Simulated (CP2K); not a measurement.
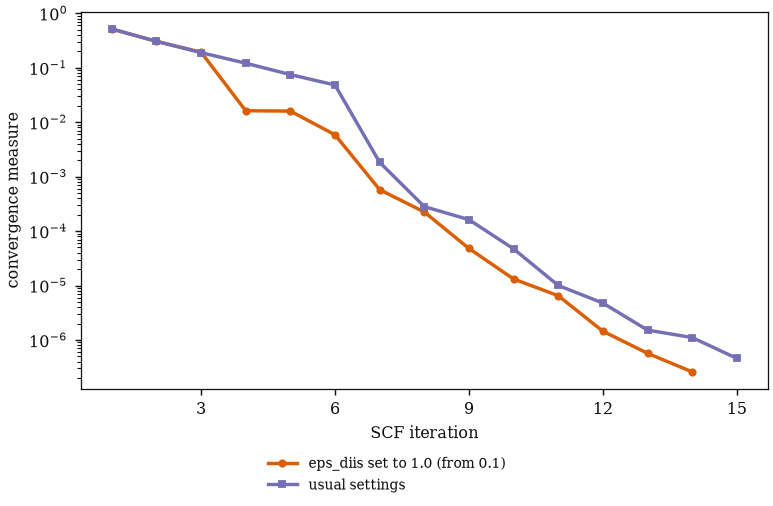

Two SCF runs that differ in one setting.
System: C₂H₃N (SMILES C#CN).
Method: RKS PBE0, cc-DZ (CP2K 2026.2).

### How did each SCF end?

“eps_diis set to 1.0 (from 0.1)” converged in 14 iterations. “usual settings” converged in 15 iterations. CP2K mixes the density linearly, with weight alpha, until the error falls below EPS_DIIS, and only then turns to DIIS. That happens at step 6 with the usual settings and at step 3 in the changed run. Both end at the same energy within 1 meV.

Of two timed runs behind this (inputs of 6 atoms), the shorter took 62 s of wall time and the longer 68 s, on one thread of Intel Xeon 6975P-C (Granite Rapids). The hosts were shared with other jobs.
